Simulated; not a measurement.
# TiC/MgO/Ag, plane by plane

A film of MgO between TiC and Ag, with empty space beyond the electrodes. The picture shows the structure after relaxing the atoms with PBE.

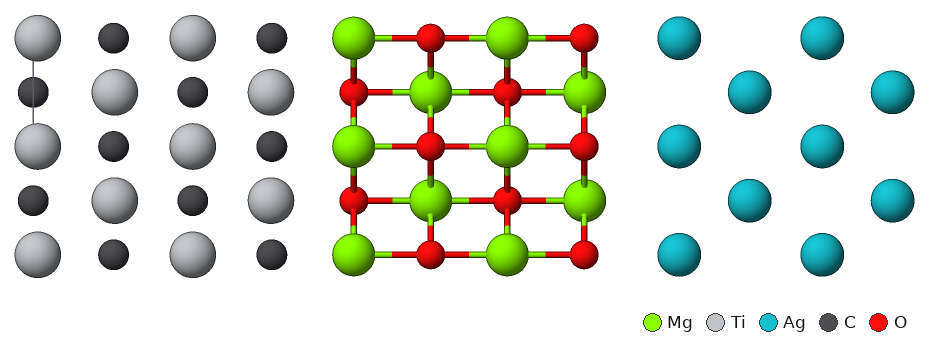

MgO has the rock-salt structure here. Left to right the picture shows four planes of TiC, four planes that hold Mg and O, and four planes of Ag. From its first to its last plane the MgO film measures 6.40 Å. Next to it the electrodes' nearest planes stand 2.29 Å away on the left and 2.63 Å on the right. To share one net in the plane, the materials are stretched (+) or compressed (−) along the interface: TiC by −1.8 % and Ag by +2.4 %.

| plane | atoms | distance to the next (Å) |
| --- | --- | --- |
| 1 | 1 C and 1 Ti | 2.18 |
| 2 | 1 C and 1 Ti | 2.18 |
| 3 | 1 C and 1 Ti | 2.18 |
| 4 | 1 C and 1 Ti | 2.29 |
| 5 | 1 O and 1 Mg | 2.13 |
| 6 | 1 O and 1 Mg | 2.13 |
| 7 | 1 O and 1 Mg | 2.14 |
| 8 | 1 O and 1 Mg | 2.63 |
| 9 | 1 Ag | 1.95 |
| 10 | 1 Ag | 2.01 |
| 11 | 1 Ag | 1.95 |
| 12 | 1 Ag |  |

The run (relaxation of atoms, PBE, MgTiAgCO, 20 atoms, k-mesh 8×8×1, cutoff 420 eV) took 1.9 min on 4 threads of Arm Neoverse V1, shared host.
